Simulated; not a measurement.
**B2N2: density, localisation and related maps**

```xyz
4

B    -0.0352    0.7425   -0.0668
B     0.0351   -0.7426    0.0667
N    -1.1882   -0.0575   -0.0138
N     1.1882    0.0575    0.0138
```

Geometry: r2SCAN-D4/def2-TZVP.

All numbers below come from an electronic-structure code, RKS PBE0-D4/def2-TZVP.

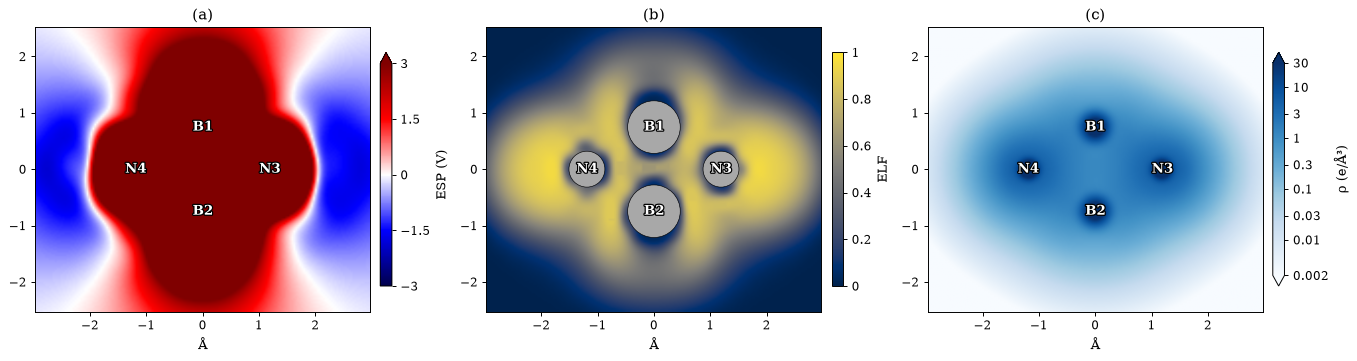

Figure 1. (a) electrostatic potential; (b) ELF; (c) electron density on the molecular plane. Grey discs cover the atomic cores in the ELF map.

Question: What does the map show?

Answer: Atoms in the plane: B and N. B–N (1.40 Å): ρ is about 1.9 e/Å³ halfway; the ELF peaks at about 0.85 between the atoms (a polar covalent bond). B–B (1.49 Å): ρ at the midpoint is about 1.2 e/Å³; the ELF peaks at about 0.65 between the atoms. The ELF also peaks beside N3 and N4, away from the bonds: lone-pair regions. In this plane, outside the dense part of the molecule, the potential is most negative (−1.9 V) near N3 and N4.

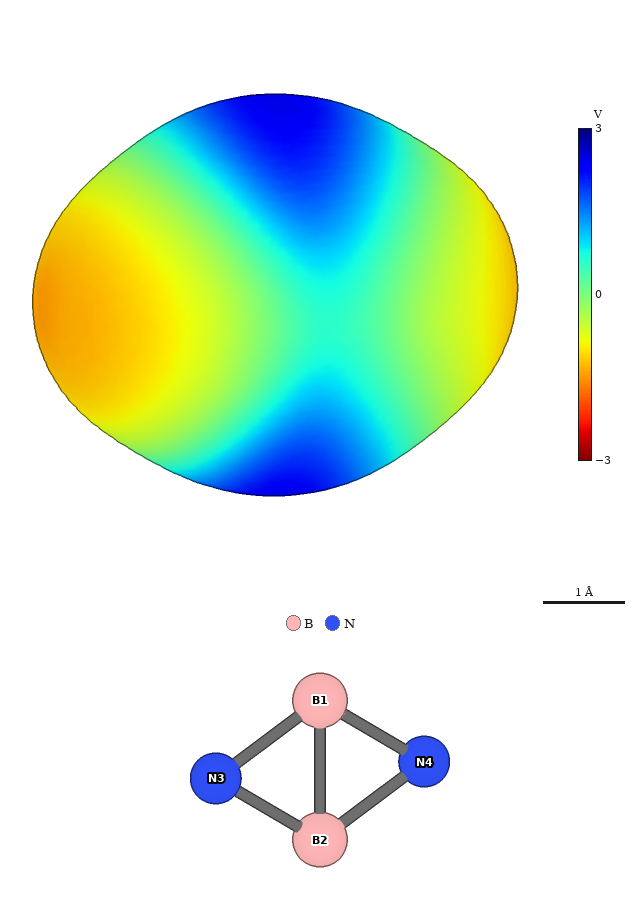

Figure 2. The electrostatic potential painted on the density surface at 0.001 e/bohr³, seen at a tilt; red is negative and blue positive. The bare structure is drawn below in the same view.

Question: Which sites attract a positive test charge, and which a negative one?

Answer: A positive charge is drawn to the negative regions and a negative charge to the positive ones. The most negative region (about −1.5 V) lies over N3 and N4, the most positive (about +2.4 V) over B1 and B2.

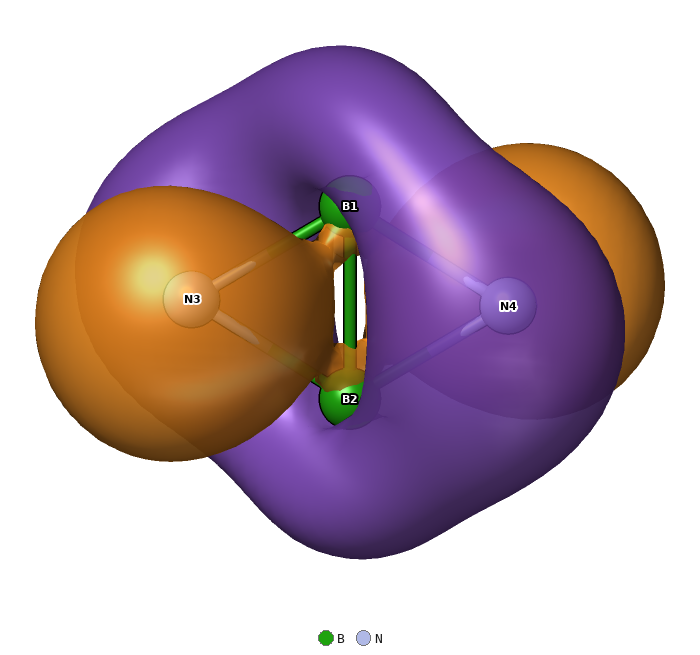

Figure 3. The HOMO at ±0.08 Å⁻³ᐟ² (orange and purple are the two phases), seen at a tilt.

Question: What is the character of this orbital?

Answer: By Hirshfeld shares it lies mainly on N3 (about 35 %), N4 (about 35 %), B1 (about 15 %) and B2 (about 15 %); it is gerade (even under inversion); largely a combination of lone pairs on N3 and N4. Its energy is −7.08 eV.

Time and hardware: the PBE0-D4/def2-TZVP single point behind this (4 atoms in its input) needed 1.8 s of wall time on 4 threads of Arm Neoverse V1. The command was `dft run in.yaml --threads 4 --pin off --events-out ev --progress --plain --max-ram 3916MiB`. The host was shared, and the program was a development build.
